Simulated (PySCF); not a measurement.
## Excited-state calculation of C4H2F6

System: C4H2F6, SMILES FC(F)=C(F)CC(F)(F)F.
Method: TDDFT PBE0/def2-SVPD, vertical, gas phase, core orbitals frozen in the response (PySCF 2.14.0).

The geometry comes from this level: GFN2-xTB.

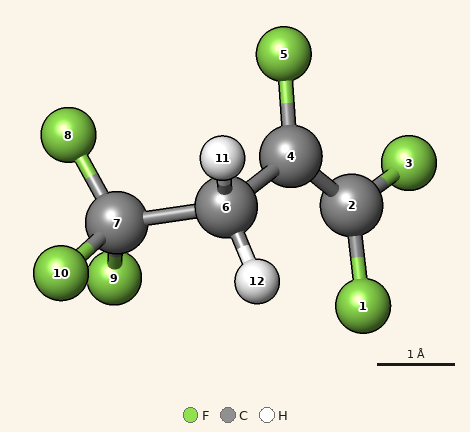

Figure 1. The input geometry (ball-and-stick view, seen at a tilt; atoms are numbered from 1 in the order of the input). Bond lengths as drawn: C–C 1.33 to 1.53 Å, C–F 1.32 to 1.34 Å and C–H 1.09 Å.

**Results in brief**

| quantity | value |
| --- | --- |
| outcome | converged |
| total energy | −751.398103 hartree |
| HOMO | −7.91 eV |
| LUMO | −0.13 eV |
| dipole moment | 2.08 D |
| mean polarisability | 53.64 a.u. |
| lowest singlet excitation | 6.74 eV |
| hardware | 1 CPU thread, shared host |
| wall time | 39 s |
| peak memory | 0.89 GiB |

**Input**
```
{"job": {"kind": "uv", "xc": "PBE0", "basis": "def2-SVPD", "nstates": 6, "ntriplets": 2}, "charge": 0, "multiplicity": 1}
F     -1.722073     0.918258    -1.151839
C     -1.829250    -0.038052    -0.242690
F     -2.954701    -0.706946    -0.381396
C     -0.909673    -0.238385     0.695923
F     -1.089830    -1.213301     1.599800
C      0.364260     0.537579     0.825136
C      1.528843    -0.187714     0.147582
F      1.807054    -1.359813     0.720472
F      1.278746    -0.430886    -1.144045
F      2.645084     0.548754     0.198649
H      0.616855     0.652932     1.881714
H      0.265884     1.516888     0.354106
```

The first line tells a small driver script what to run in PySCF; the rest is the geometry in Å.

Command:
```bash
OMP_NUM_THREADS=1 python <driver script> task.json out
```

**What the program printed**
```
coarse grid: 12104 points
cycle   1  E = -751.1162286195  dE =  1.710e+00  |g| = 1.024e+00  |ddm| = 4.572e+00
cycle   2  E = -750.9237452825  dE =  1.925e-01  |g| = 1.518e+00  |ddm| = 2.242e+00
cycle   3  E = -751.2977980673  dE = -3.741e-01  |g| = 9.273e-02  |ddm| = 1.334e+00
cycle   4  E = -751.2988869443  dE = -1.089e-03  |g| = 4.872e-02  |ddm| = 1.360e-01
cycle   5  E = -751.2992956005  dE = -4.087e-04  |g| = 1.124e-02  |ddm| = 5.673e-02
cycle   6  E = -751.2993143412  dE = -1.874e-05  |g| = 3.028e-03  |ddm| = 1.309e-02
cycle   7  E = -751.2993161252  dE = -1.784e-06  |g| = 4.980e-04  |ddm| = 4.136e-03
final grid: 125200 points
cycle   8  E = -751.3980902847  dE = -4.321e-05  |g| = 8.205e-03  |ddm| = 9.595e-02
cycle   9  E = -751.3980772518  dE =  1.303e-05  |g| = 1.210e-02  |ddm| = 1.942e-02
cycle  10  E = -751.3981028174  dE = -2.557e-05  |g| = 7.985e-04  |ddm| = 1.095e-02
cycle  11  E = -751.3981029321  dE = -1.148e-07  |g| = 3.081e-04  |ddm| = 1.247e-03
cycle  12  E = -751.3981029509  dE = -1.874e-08  |g| = 1.056e-04  |ddm| = 4.943e-04
cycle  13  E = -751.3981029533  dE = -2.471e-09  |g| = 2.619e-05  |ddm| = 1.637e-04
cycle  14  E = -751.3981029535  dE = -1.296e-10  |g| = 8.934e-06  |ddm| = 4.006e-05
```

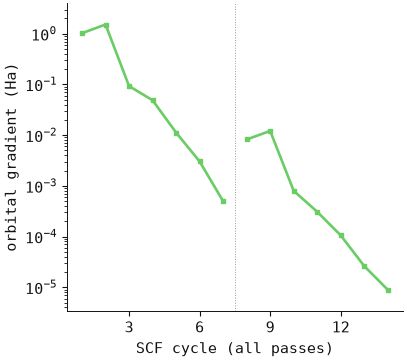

Figure 2. Convergence of the self-consistent field: orbital gradient against the SCF cycle. The dotted line marks the change from a coarse to the final integration grid. The first 7 cycles use a coarse grid, the final grid takes over at cycle 8, and the field converges after 14 cycles in all.

```
converged SCF energy = -751.3981029535

Static polarisability (au): isotropic 53.643, principal 43.738 51.141 66.050

Singlet excitations
state   eV       nm        f      main configurations
  1   6.7427    183.9   0.00866   H->L+1 0.77, H->L+2 0.16
  2   7.2726    170.5   0.02263   H->L+2 0.57, H->L+3 0.14, H->L+1 0.13
  3   7.5988    163.2   0.32481   H->L 0.76, H->L+3 0.12
  4   8.0722    153.6   0.05079   H->L+3 0.69, H->L+2 0.18
  5   8.5483    145.0   0.02356   H->L+4 0.60, H->L+5 0.32
  6   8.5708    144.7   0.01199   H->L+5 0.63, H->L+4 0.33

Triplet excitations (Tamm-Dancoff, eV): 4.4265 6.2882
```

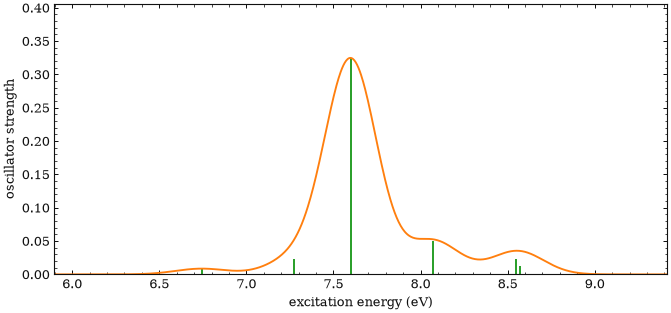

Figure 3. Computed excitations as sticks (degenerate states added up, dark ones marked on the axis), with a Gaussian envelope of 0.35 eV full width at half maximum, scaled to the tallest. Of the 6 states the lowest lies at 6.74 eV (f = 0.009); the strongest line is at 7.60 eV, or 163 nm (f = 0.325).

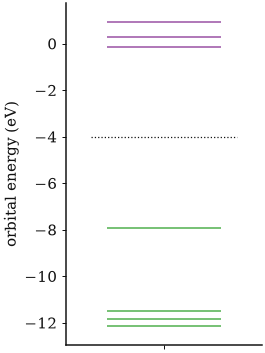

Figure 4. Orbital energies near the frontier; the dotted line parts filled from empty levels, and levels within 0.02 eV of each other stand side by side. Highest filled −7.91 eV, lowest empty −0.13 eV, 7.78 eV apart.

Hardware: one thread of Arm Neoverse V2. The machine was shared with other jobs.
